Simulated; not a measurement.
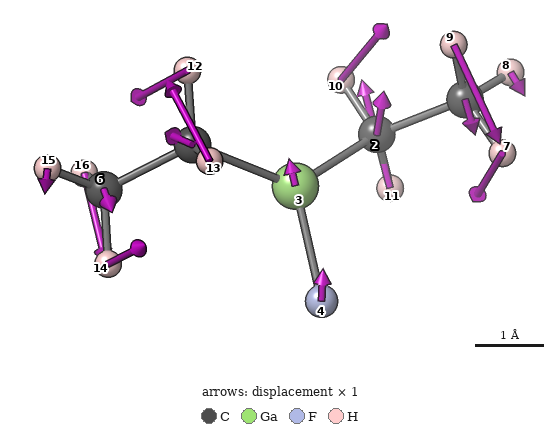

This is a relaxation of C$_{4}$H$_{10}$FGa. The starting structure is drawn; purple arrows show the displacements, at their true length. The two geometries are superimposed by the best rigid fit.

Style: ball-and-stick. Shown at a tilt.

The start comes from PBE-D4/def2-SVP.

These are results of RKS PBE0-D4/def2-TZVP, not measurements.

Input file:
```yaml
crystal:
  periodic: [false, false, false]
  atoms:
    - {symbol: C, position_ang: [-1.546467, 2.176194, -1.018000]}
    - {symbol: C, position_ang: [-1.356338, 0.654773, -1.144619]}
    - {symbol: Ga, position_ang: [0.363820, 0.034594, -0.377192]}
    - {symbol: F, position_ang: [1.711285, 0.188742, -1.551698]}
    - {symbol: C, position_ang: [0.996271, -0.712980, 1.346840]}
    - {symbol: C, position_ang: [1.436943, -2.182115, 1.229367]}
    - {symbol: H, position_ang: [-0.733028, 2.738549, -1.522047]}
    - {symbol: H, position_ang: [-2.502502, 2.508926, -1.476537]}
    - {symbol: H, position_ang: [-1.567699, 2.509080, 0.041357]}
    - {symbol: H, position_ang: [-2.188901, 0.110382, -0.650130]}
    - {symbol: H, position_ang: [-1.354563, 0.347512, -2.211850]}
    - {symbol: H, position_ang: [0.202101, -0.591287, 2.113674]}
    - {symbol: H, position_ang: [1.850093, -0.074668, 1.663187]}
    - {symbol: H, position_ang: [2.236715, -2.313287, 0.471151]}
    - {symbol: H, position_ang: [1.833116, -2.569687, 2.192635]}
    - {symbol: H, position_ang: [0.596255, -2.847226, 0.937861]}
basis:
  gaussian: {orbitals: def2-TZVP}
hamiltonian: {xc: pbe0, dispersion: d4}
relax: {f_tol: 0.005, max_steps: 150}
```

Run as
```bash
dft run in.yaml --threads 4 --pin off --events-out ev --progress --plain --max-ram 11315MiB
```

Q: Atoms of which element are displaced furthest, and by how much?

A: Hydrogen: up to 1.79 Å, against 0.79 Å for carbon.

Q: What did the optimiser do to the structure, and how much energy did it gain?

A: Over 47 accepted moves (59 points after the start) the energy falls by 2.41 kcal/mol. Largest force component: 0.51 eV/Å at the start, 0.0045 eV/Å at the end. The line search rejected the trial steps at points 7, 13, 14, 17, 18, 28, 29, 37 and more of the run, counted from 0. The forces were under the threshold at step 35 (counted from 0), but the run went on from there. The atom that moves furthest after the best rigid fit is H10 (1.79 Å). Largest moves by element: H 1.79 Å, C 0.79 Å, F 0.51 Å, Ga 0.44 Å. Some distances before and after: C1–H7 1.110 → 1.092 Å, C2–Ga3 1.983 → 1.967 Å, Ga3–F4 1.794 → 1.778 Å, C2–H10 1.111 → 1.096 Å. Among other motions, groups turn about C2–Ga3 by about 75°, Ga3–C5 by about 60°.
